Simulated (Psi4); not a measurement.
**Single-point calculation, with input and output: P$_{4}$**

The run: single-point calculation of P$_{4}$. Method and program: PBE/cc-pVTZ, RKS (Psi4 1.11).

The geometry comes from this level: PBE0-D4/def2-TZVP.

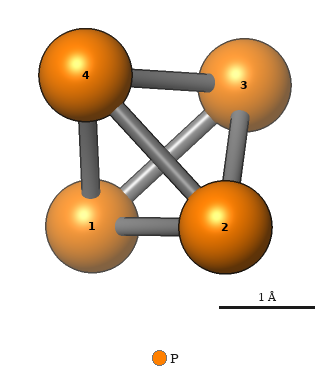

The input geometry (ball-and-stick view, seen at a tilt; atoms are numbered from 1 in the order of the input). Bond lengths as drawn: P–P 2.18 Å.

Summary:

| quantity | value |
| --- | --- |
| outcome | converged |
| total energy | −1364.914050 hartree |
| basis functions | 136 |
| HOMO | −6.64 eV |
| LUMO | −1.52 eV |
| dipole moment | 0.00 D |
| hardware | 1 thread of INTEL XEON PLATINUM @ 2.30GHz (Emerald Rapids), 24 GiB of memory available, shared host |
| wall time | 5.4 s |
| peak memory | 0.59 GiB |

The input (job.py):
```python
import psi4

psi4.set_memory('1600 MB')
psi4.set_num_threads(1)
psi4.set_output_file('p4.out', False)

m = psi4.geometry("""
0 1
P     -0.724800    -0.100000     1.119400
P      1.294900     0.109800     0.315700
P     -0.185000    -1.091700    -0.749800
P     -0.385100     1.081900    -0.685200
symmetry c1
""")

psi4.set_options({
    'basis': 'cc-pVTZ',
    'reference': 'rks',
    'scf_type': 'df',
    'guess': 'gwh',
})

e_tot = psi4.energy('PBE')
print(f'PBE energy: {e_tot:.10f} Eh')
```

Launch command:
```bash
python job.py
```

Output:
```
Psi4 1.11 release

   => Loading Basis Set <=

    Name: CC-PVTZ
    Role: ORBITAL
    Keyword: BASIS

         ---------------------------------------------------------
                                   SCF
                              RKS Reference
                        1 Threads,   1525 MiB Core
         ---------------------------------------------------------

  ==> Geometry <==

    Molecular point group: c1
    Full point group: C1

    Geometry (in Angstrom), charge = 0, multiplicity = 1:

       Center              X                  Y                   Z               Mass
    ------------   -----------------  -----------------  -----------------  -----------------
         P           -0.724800000000    -0.100000000000     1.119375000000    30.973761998420
         P            1.294900000000     0.109800000000     0.315675000000    30.973761998420
         P           -0.185000000000    -1.091700000000    -0.749825000000    30.973761998420
         P           -0.385100000000     1.081900000000    -0.685225000000    30.973761998420

  Running in c1 symmetry.

  Rotational constants: A =      0.11413  B =      0.11412  C =      0.11412 [cm^-1]
  Rotational constants: A =   3421.49232  B =   3421.34429  C =   3421.28712 [MHz]
  Nuclear repulsion =  327.132424195368571

  Charge       = 0
  Multiplicity = 1
  Electrons    = 60
  Nalpha       = 30
  Nbeta        = 30

  ==> Algorithm <==

  SCF Algorithm Type is DF.
  DIIS enabled.
  MOM disabled.
  Fractional occupation disabled.
  Guess Type is GWH.
  Energy threshold   = 1.00e-06
  Density threshold  = 1.00e-06
  Integral threshold = 1.00e-12

  ==> Primary Basis <==

  Basis Set: CC-PVTZ
    Blend: CC-PVTZ
    Number of shells: 48
    Number of basis functions: 136
    Number of Cartesian functions: 156
    Spherical Harmonics?: true
    Max angular momentum: 3

  ==> DFT Potential <==

   => LibXC <=

    Version 7.1.2

   => Composite Functional: PBE <=

    PBE GGA Exchange-Correlation Functional

    Deriv               =              1
    GGA                 =           TRUE
    Meta                =          FALSE

    Exchange Hybrid     =          FALSE
    MP2 Hybrid          =          FALSE

   => Exchange Functionals <=

    1.0000     XC_GGA_X_PBE

   => Correlation Functionals <=

    1.0000     XC_GGA_C_PBE

   => LibXC Density Thresholds  <==

    XC_GGA_C_PBE:  1.00E-12
    XC_GGA_X_PBE:  1.00E-15

   => Molecular Quadrature <=

    Radial Scheme          =       TREUTLER
    Pruning Scheme         =           NONE
    Nuclear Scheme         =       TREUTLER

    Blocking Scheme        =         OCTREE
    BS radius alpha        =              1
    Pruning alpha          =              1
    Radial Points          =             75
    Spherical Points       =            302
    Total Points           =          83335
    Total Blocks           =            689
    Max Points             =            256
    Max Functions          =            136
    Weights Tolerance      =       1.00E-15

   => Loading Basis Set <=

    Name: (CC-PVTZ AUX)
    Role: JKFIT
    Keyword: DF_BASIS_SCF

  ==> Integral Setup <==

  DFHelper Memory: AOs need 0.072 GiB; user supplied 0.809 GiB.
  SCF_SUBTYPE=INCORE selected. In-core MEM_DF algorithm will be used.
  Using in-core AOs.

  ==> MemDFJK: Density-Fitted J/K Matrices <==

    J tasked:                   Yes
    K tasked:                    No
    wK tasked:                   No
    Memory [MiB]:               827
    Algorithm:                 Core
    Schwarz Cutoff:           1E-12
    Mask sparsity (%):       0.0000
    Fitting Condition:        1E-10

   => Auxiliary Basis Set <=

  Basis Set: (CC-PVTZ AUX)
    Blend: CC-PVTZ-JKFIT
    Number of shells: 148
    Number of basis functions: 484
    Number of Cartesian functions: 580
    Spherical Harmonics?: true
    Max angular momentum: 4

  Cached 100.0% of DFT collocation blocks in 0.309 [GiB].

  Minimum eigenvalue in the overlap matrix is 2.1858715693E-03.
  Reciprocal condition number of the overlap matrix is 3.5911010235E-04.
    Using symmetric orthogonalization.

  ==> Pre-Iterations <==

  SCF Guess: Generalized Wolfsberg-Helmholtz applied to core Hamiltonian.

   -------------------------------------------------------
    Irrep   Nso     Nmo     Nalpha   Nbeta   Ndocc  Nsocc
   -------------------------------------------------------
     A        136     136      30      30      30       0
   -------------------------------------------------------
    Total     136     136      30      30      30       0
   -------------------------------------------------------

  ==> Iterations <==

                           Total Energy        Delta E     RMS |[F,P]|

   @DF-RKS iter   1: -1360.47113337878295   -1.36047e+03   4.44356e-02 ADIIS/DIIS
   @DF-RKS iter   2: -1364.28669357897252   -3.81556e+00   1.13328e-02 ADIIS/DIIS
   @DF-RKS iter   3: -1364.35616124554940   -6.94677e-02   7.03962e-03 ADIIS/DIIS
   @DF-RKS iter   4: -1364.88073341220638   -5.24572e-01   1.75617e-03 ADIIS/DIIS
   @DF-RKS iter   5: -1364.89765178179755   -1.69184e-02   1.10819e-03 ADIIS/DIIS
   @DF-RKS iter   6: -1364.91324765034392   -1.55959e-02   2.49015e-04 ADIIS/DIIS
   @DF-RKS iter   7: -1364.91404242793715   -7.94778e-04   2.52660e-05 DIIS
   @DF-RKS iter   8: -1364.91404562759271   -3.19966e-06   1.88026e-05 DIIS
   @DF-RKS iter   9: -1364.91404990367550   -4.27608e-06   5.82934e-06 DIIS
   @DF-RKS iter  10: -1364.91405036449396   -4.60818e-07   6.17752e-07 DIIS
  Energy and wave function converged.

  ==> Post-Iterations <==

   Electrons on quadrature grid:
      Ntotal   =   60.0000174269 ; deviation = 1.743e-05

    Orbital Energies [Eh]
    ---------------------

    Doubly Occupied:

       1A    -76.360211     2A    -76.360201     3A    -76.360200
       4A    -76.360192     5A     -6.335706     6A     -6.335594
       7A     -6.335588     8A     -6.335587     9A     -4.553247
      10A     -4.552740    11A     -4.552736    12A     -4.552732
      13A     -4.551973    14A     -4.551971    15A     -4.551914
      16A     -4.551909    17A     -4.551906    18A     -4.551768
      19A     -4.551765    20A     -4.551763    21A     -0.750061
      22A     -0.493590    23A     -0.493579    24A     -0.493576
      25A     -0.320885    26A     -0.272036    27A     -0.272027
      28A     -0.272022    29A     -0.244038    30A     -0.244035

    Virtual:

      31A     -0.056020    32A     -0.056016    33A     -0.056008
      34A     -0.044603    35A     -0.044592    36A     -0.044586
      37A      0.077559    38A      0.129486    39A      0.129490
      40A      0.129492    41A      0.176929    42A      0.176933
      43A      0.176934    44A      0.184167    45A      0.185792
      46A      0.185794    47A      0.237641    48A      0.237648
      49A      0.237651    50A      0.312432    51A      0.312433
      52A      0.312435    53A      0.324487    54A      0.324488
      55A      0.393571    56A      0.393574    57A      0.393584
      58A      0.426810    59A      0.426822    60A      0.426830
      61A      0.495014    62A      0.495020    63A      0.495024
      64A      0.522039    65A      0.522042    66A      0.650536
      67A      0.707077    68A      0.707086    69A      0.707101
      70A      0.768891    71A      0.768893    72A      0.768899
      73A      0.935679    74A      1.007143    75A      1.007157
      76A      1.007160    77A      1.082338    78A      1.082341
      79A      1.170844    80A      1.186995    81A      1.187011
      82A      1.187020    83A      1.222182    84A      1.222185
      85A      1.222189    86A      1.266194    87A      1.266196
      88A      1.266214    89A      1.281956    90A      1.281962
      91A      1.281968    92A      1.290605    93A      1.290607
      94A      1.321863    95A      1.321874    96A      1.321881
      97A      1.359767    98A      1.359768    99A      1.359773
     100A      1.468193   101A      1.468210   102A      1.468216
     103A      1.578073   104A      1.586262   105A      1.599100
     106A      1.599103   107A      1.651245   108A      1.651253
     109A      1.651257   110A      1.719331   111A      1.719341
     112A      1.719365   113A      1.730605   114A      1.730610
     115A      1.730612   116A      1.787329   117A      1.787334
     118A      1.924743   119A      1.924746   120A      1.924763
     121A      2.145281   122A      2.190622   123A      2.190627
     124A      2.190649   125A      2.242967   126A      2.242969
     127A      2.726931   128A      2.726943   129A      2.726987
     130A      2.823860   131A      2.823878   132A      2.823899
     133A      3.234481   134A      3.927047   135A      3.927156
     136A      3.927235

    Final Occupation by Irrep:
              A
    DOCC [    30 ]
    NA   [    30 ]
    NB   [    30 ]

  @DF-RKS Final Energy: -1364.91405036449396

   => Energetics <=

    Nuclear Repulsion Energy =            327.1324241953685714
    One-Electron Energy =               -2540.1728320383626851
    Two-Electron Energy =                 940.4785463573587094
    DFT Exchange-Correlation Energy =     -92.3521888788584988
    Empirical Dispersion Energy =           0.0000000000000000
    VV10 Nonlocal Energy =                  0.0000000000000000
    Total Energy =                      -1364.9140503644939599

Computation Completed

Properties will be evaluated at   0.000000,   0.000000,   0.000000 [a0]

Properties computed using the SCF density matrix

 Multipole Moments:

 ------------------------------------------------------------------------------------
     Multipole            Electronic (a.u.)      Nuclear  (a.u.)        Total (a.u.)
 ------------------------------------------------------------------------------------

 L = 1.  Multiply by 2.5417464519 to convert [e a0] to [Debye]
 Dipole X            :          0.0000229           -0.0000000            0.0000229
 Dipole Y            :         -0.0000139           -0.0000000           -0.0000139
 Dipole Z            :          0.0000042            0.0000000            0.0000042
 Magnitude           :                                                    0.0000271

 ------------------------------------------------------------------------------------

	total time  =          4 seconds =       0.07 minutes
```

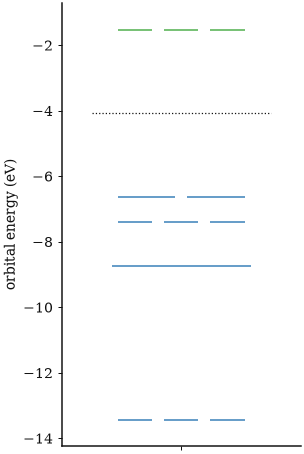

Orbital energies near the frontier; the dotted line parts filled from empty levels, and levels within 0.02 eV of each other stand side by side. Highest filled −6.64 eV, lowest empty −1.52 eV, 5.12 eV apart.
